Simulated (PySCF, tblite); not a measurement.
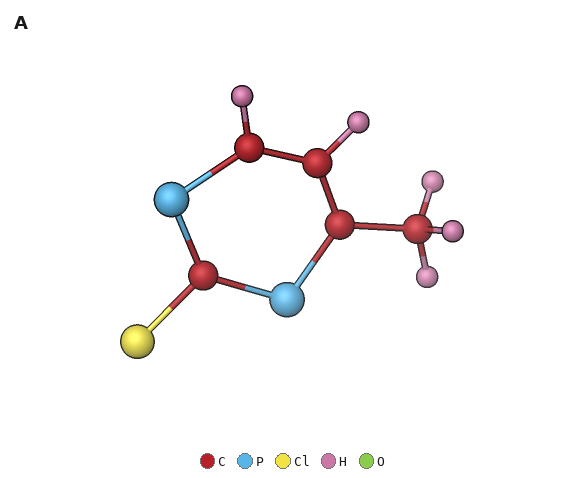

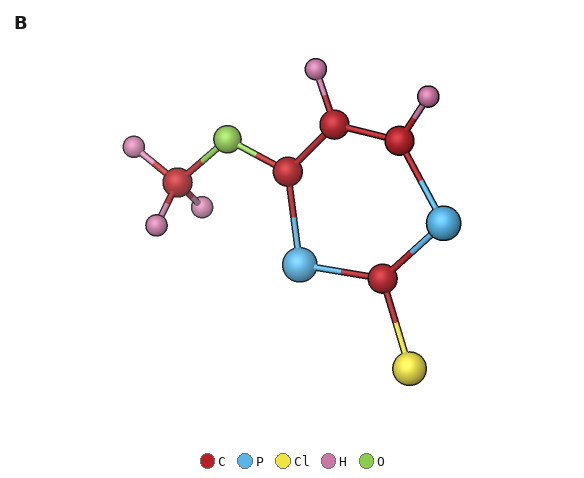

Two related species, optimised with GFN2-xTB; properties computed with PySCF 2.14.0. Both: charge 0, singlet.

Question: Identify both.

Answer: A is C5H5ClP2 (Cc1ccpc(Cl)p1), B is C5H5ClOP2 (COc1ccpc(Cl)p1).

Compare them. With PBE0/pcSseg-1: dipole moment (D), HOMO–LUMO gap (eV), HOMO energy (Kohn–Sham orbital) (eV), shielding of Cl (ppm), Hirshfeld charge of Cl (e), IAO charge of Cl (e). With GFN2-xTB: mean Cl–C length (Å).

| quantity | A | B |
| --- | --- | --- |
| dipole moment (D) | 3.53 | 3.15 |
| HOMO–LUMO gap (eV) | 5.07 | 4.79 |
| HOMO energy (Kohn–Sham orbital) (eV) | −7.28 | −6.86 |
| shielding of Cl (ppm) | 605.4 | 601.4 |
| Hirshfeld charge of Cl (e) | −0.04 | −0.04 |
| IAO charge of Cl (e) | −0.01 | −0.01 |
| mean Cl–C length (Å) | 1.747 | 1.744 |

Each is one conformer, and GFN2-xTB frequency runs at these geometries show minima.

The geometry is semi-empirical. Around P such bond lengths and angles can be off by a tenth of an ångström or more and by several degrees, and values that hang on the shape move with them.

Timing: of two of the runs behind this (PBE0/pcSseg-1 NMR shielding; inputs of 13 to 14 atoms), the shorter took 25 s of wall time and the longer 34 s, on one thread (processor not recorded).
